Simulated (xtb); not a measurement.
**Energy and gradient calculation of CH$_{6}$BF$_{2}$N**

- system: CH$_{6}$BF$_{2}$N
- method: GFN2-xTB (xtb 6.7.1)

The geometry was optimised with GFN2-xTB.

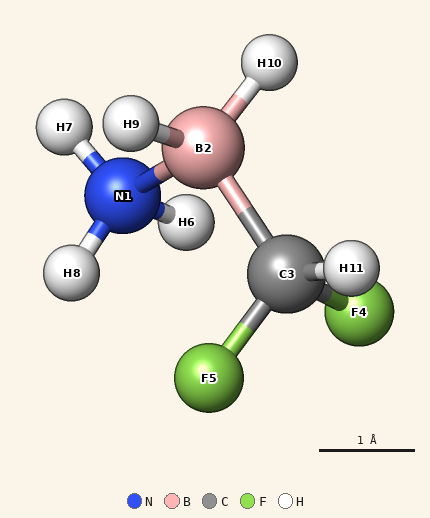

Fig. 1: The structure (ball-and-stick view, seen at a tilt; atoms are numbered from 1 in the order of the input).

**Input (start.xyz)**
```
11
CH6BF2N
N     -1.047230     0.128675     0.741462
B      0.371391     0.699552     0.183236
C      0.830149    -0.498493    -0.825084
F     -0.128392    -0.730946    -1.794973
F      0.907910    -1.709417    -0.160998
H     -1.653741    -0.019846    -0.061736
H     -1.482184     0.766013     1.399329
H     -0.861930    -0.767475     1.186045
H      1.117957     0.801948     1.096137
H      0.163009     1.703025    -0.409141
H      1.783072    -0.373047    -1.354286
```

Run on 1 thread of Intel Xeon @ 2.50GHz (Skylake/Cascade Lake), 189 GiB of memory available, shared host.

Launch command:
```bash
xtb start.xyz --grad --acc 0.1 > out.txt
```

**The program's output**
```
* xtb version 6.7.1
   ID    Z sym.   atoms
    1    7 N      1
    2    5 B      2
    3    6 C      3
    4    9 F      4, 5
    5    1 H      6-11

           -------------------------------------------------
          |                Calculation Setup                |
           -------------------------------------------------

          program call               : xtb start.xyz --grad --acc 0.1
          coordinate file            : start.xyz
          omp threads                :                     1

           -------------------------------------------------
          |                 G F N 2 - x T B                 |
           -------------------------------------------------

      * Hamiltonian:
        H0-scaling (s, p, d)           1.850000    2.230000    2.230000
        zeta-weighting                 0.500000
      * Dispersion:
        s8                             2.700000
        a1                             0.520000
        a2                             5.000000
        s9                             5.000000
      * Repulsion:
        kExp                           1.500000    1.000000
        rExp                           1.000000
      * Coulomb:
        alpha                          2.000000
        third order                    shell-resolved
        anisotropic                    true
        a3                             3.000000
        a5                             4.000000
        cn-shift                       1.200000
        cn-exp                         4.000000
        max-rad                        5.000000

          ...................................................
          :                      SETUP                      :
          :.................................................:
          :  # basis functions                  26          :
          :  # atomic orbitals                  26          :
          :  # shells                           16          :
          :  # electrons                        32          :
          :  max. iterations                   250          :
          :  Hamiltonian                  GFN2-xTB          :
          :  restarted?                      false          :
          :  GBSA solvation                  false          :
          :  PC potential                    false          :
          :  electronic temp.          300.0000000     K    :
          :  accuracy                    0.1000000          :
          :  -> integral cutoff          0.3500000E+02      :
          :  -> integral neglect         0.1000000E-08      :
          :  -> SCF convergence          0.1000000E-06 Eh   :
          :  -> wf. convergence          0.1000000E-04 e    :
          :  Broyden damping             0.4000000          :
          :  net charge                          0          :
          :  unpaired electrons                  0          :
          ...................................................

 iter      E             dE          RMSdq      gap      omega  full diag
   1    -18.8254911 -0.188255E+02  0.732E+00   10.76       0.0  T
   2    -18.9382140 -0.112723E+00  0.441E+00    9.68       1.0  T
   3    -18.9477347 -0.952070E-02  0.183E+00    9.39       1.0  T
   4    -18.9482443 -0.509664E-03  0.490E-01    9.38       1.0  T
   5    -18.9483683 -0.123948E-03  0.228E-01    9.40       1.0  T
   6    -18.9487363 -0.367997E-03  0.449E-02    9.39       1.0  T
   7    -18.9487414 -0.513398E-05  0.152E-02    9.40       2.0  T
   8    -18.9487417 -0.303102E-06  0.680E-03    9.40       4.4  T
   9    -18.9487420 -0.331908E-06  0.849E-04    9.40      35.5  T
  10    -18.9487420  0.253527E-08  0.514E-04    9.40      58.7  T
  11    -18.9487420 -0.227418E-08  0.324E-04    9.40      93.2  T
  12    -18.9487420 -0.148530E-08  0.144E-05    9.40    2096.5  T
  13    -18.9487420 -0.125056E-11  0.775E-06    9.40    3888.5  T

   *** convergence criteria satisfied after 13 iterations ***

         #    Occupation            Energy/Eh            Energy/eV
      -------------------------------------------------------------
         1        2.0000           -0.7955919             -21.6492
       ...           ...                  ...                  ...
        10        2.0000           -0.5081189             -13.8266
        11        2.0000           -0.4751708             -12.9301
        12        2.0000           -0.4637861             -12.6203
        13        2.0000           -0.4611281             -12.5479
        14        2.0000           -0.4377332             -11.9113
        15        2.0000           -0.4000022             -10.8846
        16        2.0000           -0.3904692             -10.6252 (HOMO)
        17                         -0.0449505              -1.2232 (LUMO)
        18                          0.0411418               1.1195
        19                          0.0508572               1.3839
        20                          0.1242565               3.3812
        21                          0.1302880               3.5453
       ...                                ...                  ...
        26                          0.4242985              11.5457
      -------------------------------------------------------------
                  HL-Gap            0.3455187 Eh            9.4020 eV
             Fermi-level           -0.2177099 Eh           -5.9242 eV

 SCC (total)                   0 d,  0 h,  0 min,  0.011 sec
 SCC setup                      ...        0 min,  0.000 sec (  1.124%)
 Dispersion                     ...        0 min,  0.000 sec (  0.632%)
 classical contributions        ...        0 min,  0.000 sec (  0.280%)
 integral evaluation            ...        0 min,  0.001 sec ( 12.205%)
 iterations                     ...        0 min,  0.006 sec ( 53.535%)
 molecular gradient             ...        0 min,  0.003 sec ( 30.336%)
 printout                       ...        0 min,  0.000 sec (  1.723%)

         :::::::::::::::::::::::::::::::::::::::::::::::::::::
         ::                     SUMMARY                     ::
         :::::::::::::::::::::::::::::::::::::::::::::::::::::
         :: total energy             -18.831470248375 Eh    ::
         :: gradient norm              0.000058108027 Eh/a0 ::
         :: HOMO-LUMO gap              9.402042373121 eV    ::
         ::.................................................::
         :: SCC energy               -18.948739324623 Eh    ::
         :: -> isotropic ES            0.070267596957 Eh    ::
         :: -> anisotropic ES          0.002119660258 Eh    ::
         :: -> anisotropic XC         -0.005936415570 Eh    ::
         :: -> dispersion             -0.004933825168 Eh    ::
         :: repulsion energy           0.117269076248 Eh    ::
         :: add. restraining           0.000000000000 Eh    ::
         :: total charge              -0.000000000000 e     ::
         :::::::::::::::::::::::::::::::::::::::::::::::::::::

           -------------------------------------------------
          |                Property Printout                |
           -------------------------------------------------

    * Orbital Energies and Occupations

         #    Occupation            Energy/Eh            Energy/eV
      -------------------------------------------------------------
         1        2.0000           -0.7955919             -21.6492
       ...           ...                  ...                  ...
         4        2.0000           -0.5884658             -16.0130
         5        2.0000           -0.5833116             -15.8727
         6        2.0000           -0.5793751             -15.7656
         7        2.0000           -0.5497699             -14.9600
         8        2.0000           -0.5329808             -14.5031
         9        2.0000           -0.5327024             -14.4956
        10        2.0000           -0.5081189             -13.8266
        11        2.0000           -0.4751708             -12.9301
        12        2.0000           -0.4637861             -12.6203
        13        2.0000           -0.4611281             -12.5479
        14        2.0000           -0.4377332             -11.9113
        15        2.0000           -0.4000022             -10.8846
        16        2.0000           -0.3904692             -10.6252 (HOMO)
        17                         -0.0449505              -1.2232 (LUMO)
        18                          0.0411418               1.1195
        19                          0.0508572               1.3839
        20                          0.1242565               3.3812
        21                          0.1302880               3.5453
        22                          0.1462798               3.9805
        23                          0.1772516               4.8233
        24                          0.2470707               6.7231
        25                          0.3659566               9.9582
        26                          0.4242985              11.5457
      -------------------------------------------------------------
                  HL-Gap            0.3455187 Eh            9.4020 eV
             Fermi-level           -0.2177099 Eh           -5.9242 eV

     #   Z          covCN         q      C6AA      α(0)
     1   7 N        3.395    -0.230    26.022     7.576
     2   5 B        3.573     0.141    19.499     7.274
     3   6 C        3.379     0.201    20.845     7.114
     4   9 F        0.785    -0.283    12.128     4.114
     5   9 F        0.785    -0.283    12.128     4.114
     6   1 H        0.860     0.228     0.976     1.547
     7   1 H        0.860     0.208     1.067     1.618
     8   1 H        0.860     0.228     0.976     1.547
     9   1 H        0.934    -0.121     6.365     3.945
    10   1 H        0.934    -0.121     6.365     3.945
    11   1 H        0.924     0.034     2.532     2.488

 Mol. C6AA /au·bohr⁶  :        928.279968
 Mol. C8AA /au·bohr⁸  :      18976.369316
 Mol. α(0) /au        :         45.282081

Wiberg/Mayer (AO) data.
largest (>0.10) Wiberg bond orders for each atom

 ---------------------------------------------------------------------------
     #   Z sym  total        # sym  WBO       # sym  WBO       # sym  WBO
 ---------------------------------------------------------------------------
     1   7 N    3.532 --     7 H    0.949     6 H    0.939     8 H    0.939
                             2 B    0.689
     2   5 B    3.539 --     9 H    0.967    10 H    0.967     3 C    0.886
                             1 N    0.689
     3   6 C    3.694 --    11 H    0.966     5 F    0.914     4 F    0.914
                             2 B    0.886
     4   9 F    0.988 --     3 C    0.914
     5   9 F    0.988 --     3 C    0.914
     6   1 H    0.948 --     1 N    0.939
     7   1 H    0.957 --     1 N    0.949
     8   1 H    0.948 --     1 N    0.939
     9   1 H    0.985 --     2 B    0.967
    10   1 H    0.985 --     2 B    0.967
    11   1 H    0.999 --     3 C    0.966
 ---------------------------------------------------------------------------

Topologies differ in total number of bonds
Writing topology from bond orders to xtbtopo.mol

molecular dipole:
                 x           y           z       tot (Debye)
 q only:       -1.391       0.611       1.248
   full:       -1.646       0.308       1.229       5.281
molecular quadrupole (traceless):
                xx          xy          yy          xz          yz          zz
 q only:        5.444       0.826      -4.735      -4.477      -1.926      -0.708
  q+dip:        6.330      -0.389      -6.190      -6.267      -1.553      -0.140
   full:        6.693      -0.031      -6.311      -6.481      -1.666      -0.383

           -------------------------------------------------
          | TOTAL ENERGY              -18.831470248375 Eh   |
          | GRADIENT NORM               0.000058108027 Eh/α |
          | HOMO-LUMO GAP               9.402042373121 eV   |
           -------------------------------------------------

------------------------------------------------------------------------
------------------------------------------------------------------------
 total:
 *  cpu-time:     0 d,  0 h,  0 min,  0.028 sec
 * ratio c/w:     0.959 speedup
 SCF:
 *  cpu-time:     0 d,  0 h,  0 min,  0.011 sec
 * ratio c/w:     0.989 speedup
```

**Standard error**
```
normal termination of xtb
```

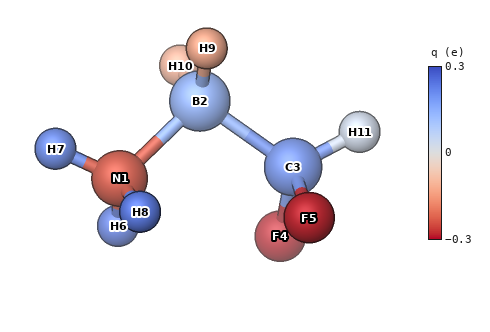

Fig. 2: Mulliken charges, as the colour of each atom (ball-and-stick view, seen at a tilt; atoms are numbered from 1 in the order of the input). By element: N −0.23, B +0.14, C +0.20, F −0.28 and H −0.12 to +0.23 e.

**Key numbers**

- outcome: converged
- electrons treated: 32
- total energy: −18.831470 hartree
- dispersion energy: −0.004934 hartree
- basis functions: 26
- largest force: 0.001 eV/Å
- HOMO: −10.63 eV
- LUMO: −1.22 eV
- dipole moment: 5.28 D
- peak memory: 0.071 GiB

**Remarks**

Settings noted for this run: method = gfn2-xtb; task = gradient; x = {"accuracy": 0.1}; geo = {"prev": "A"}.
